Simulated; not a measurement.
```sh
dft run in.yaml --threads 2 --pin off --events-out ev --progress --plain --max-ram 4352MiB
```

```yaml
crystal:
  periodic: [false, false, false]
  atoms:
    - {symbol: C, position_ang: [0.447598, -0.154151, -0.022693]}
    - {symbol: Si, position_ang: [-1.106691, -1.092135, -0.294803]}
    - {symbol: S, position_ang: [0.822953, -1.570718, -1.032100]}
    - {symbol: C, position_ang: [1.170904, 0.841209, 0.469625]}
    - {symbol: H, position_ang: [2.238086, 0.937340, 0.297971]}
    - {symbol: H, position_ang: [0.692113, 1.604303, 1.074175]}
basis:
  gaussian: {orbitals: def2-TZVPP}
hamiltonian: {xc: r2scan, dispersion: d4}
```

What structure does this define?

Formula C2H2SSi. This geometry has Cs symmetry. All atoms lie on one plane. Coordination, clear cases only: 1 C trigonal planar.

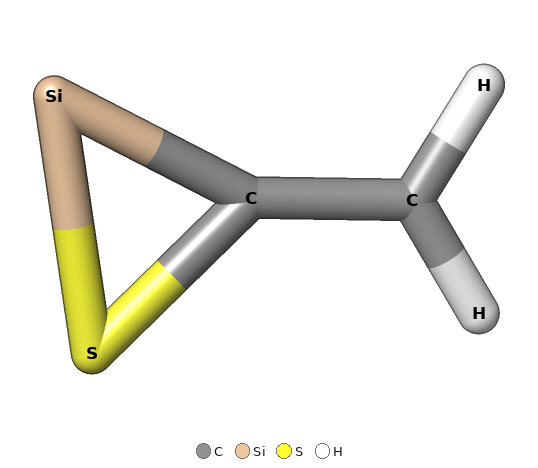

The r2SCAN-D4/def2-TZVPP run behind this (6 atoms in its input) needed 3.7 s on 2 threads of Arm Neoverse V1. The host was shared, and the program was a development build.
